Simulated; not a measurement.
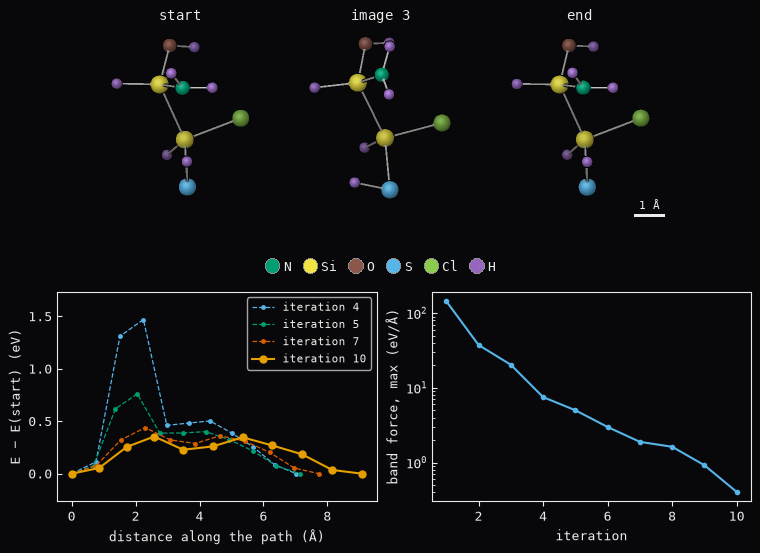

NEB run on Si2NH6SOCl. Images are numbered from 0 (start) to 10 (end). The plot follows the band through its iterations. A ball-and-stick model, seen from a free direction.

The calculation used an electronic-structure code, RKS PBE0-D4/def2-SVP. Settings: 9 movable images; climbing image; force threshold 0.03 eV/Å; iteration limit 10; starting path through a guess of the saddle point.

**Judge this run.**

The result isn't final. The band hadn't converged when the run stopped after 10 iterations. The largest component of the band force went from 140 to 0.4 eV/Å. The barrier read from it is provisional: over the last two iterations the highest image moved from 0.58 eV to 0.35 eV. The iteration limit was low. The first iteration put the highest image at 27.01 eV. The two ends have the same energy, and the highest point, image 3, lies 0.35 eV above the start. The profile has 2 maxima (images 3, 6) with a dip at image 4 (+0.23 eV), which on an unconverged band is provisional.

The run took 4.9 min on 2 threads of Intel(R) Xeon(R) Platinum 8488C (Sapphire Rapids) (shared host), peak memory 0.36 GiB.
